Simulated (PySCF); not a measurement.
## Electronic structure of CuCl in real space

```xyz
2

Cu    0.0000    0.0000   -0.7437
Cl    0.0000    0.0000    1.3383
```

All numbers below come from PBE0/def2-TZVPP, non-relativistic Hamiltonian with scalar-relativistic core potentials where named, at a bond length of 2.082 Å in PySCF.

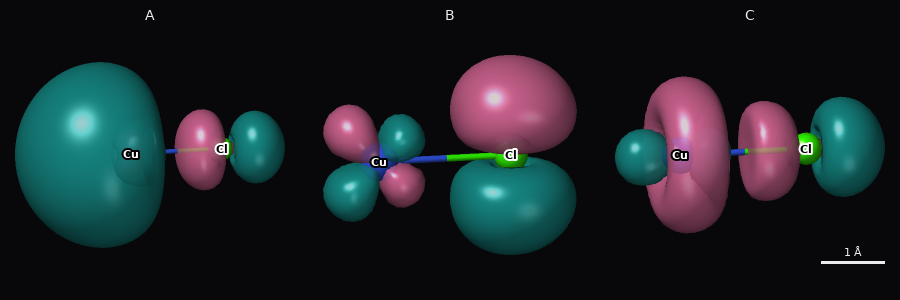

Figure 1. Three frontier orbitals, each drawn at the value that holds 80 % of its norm (teal and pink are the two phases), in no order; of a degenerate pair one member is drawn.

### Name the orbitals and rank them from lowest to highest energy.

Orbital C: σ, occupied, −7.75 eV; mainly on Cu (70 %).
Orbital B: π, occupied, −7.45 eV; shared between the atoms (Cu 30 %, Cl 70 %).
Orbital A: σ, empty, −2.91 eV; mainly on Cu (90 %).

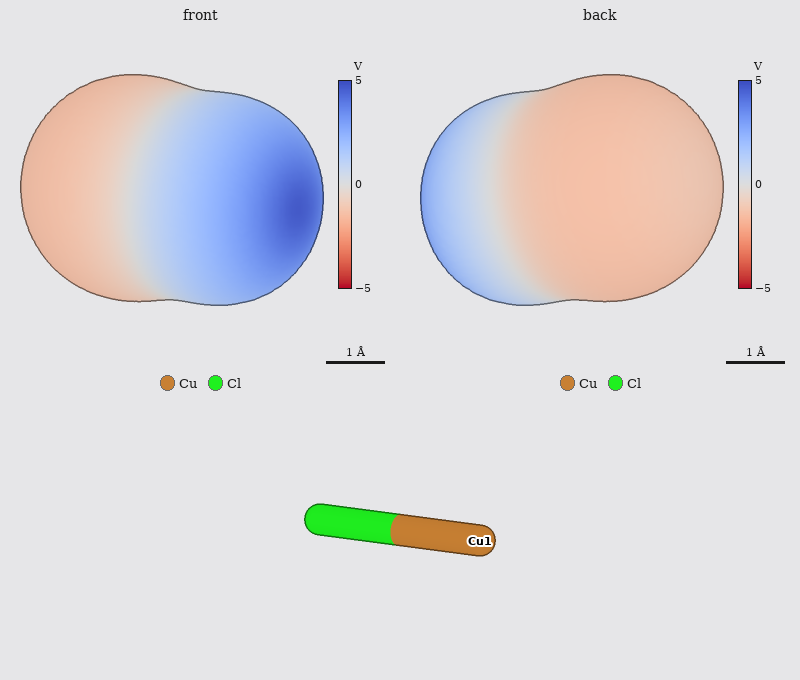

Figure 2. The molecular electrostatic potential painted on the density surface at 0.002 e/bohr³, seen from the front and from behind; the colour scale runs from red (negative) to blue (positive). The bare structure is drawn below in the same view.

### Which sites attract a positive test charge, and which a negative one?

A positive charge is drawn to the negative regions and a negative charge to the positive ones. The most negative region (about −1.4 V) lies over Cl2, the most positive (about +4.5 V) over Cu1.

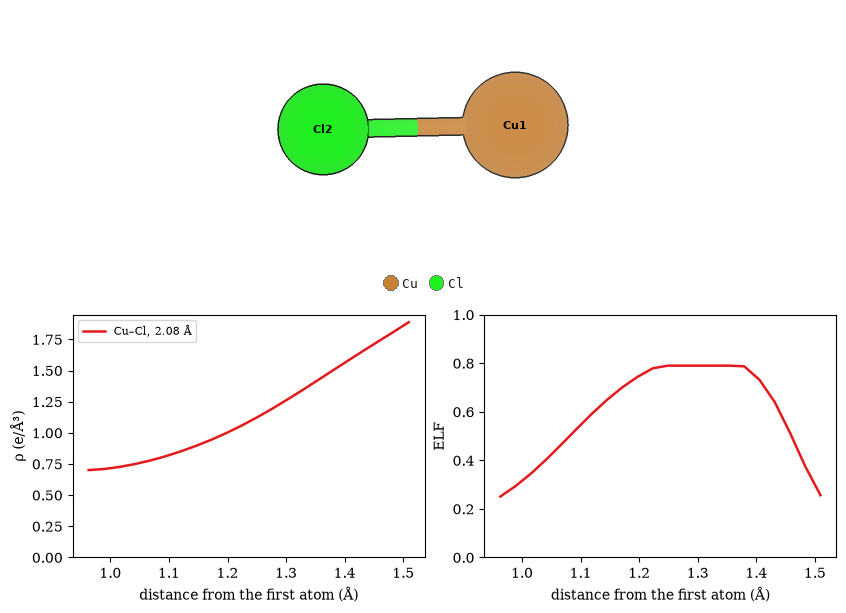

Figure 3. Total electron density and ELF along straight lines between neighbouring atoms. The curves leave out the atomic cores. The structure is drawn too.

### What can be read from the curves?

Cu–Cl (2.08 Å): ρ at the midpoint is about 0.75 e/Å³; the ELF peaks at about 0.80 in the valence shell of Cl, 0.8 Å from its nucleus, and is about 0.40 at the midpoint.
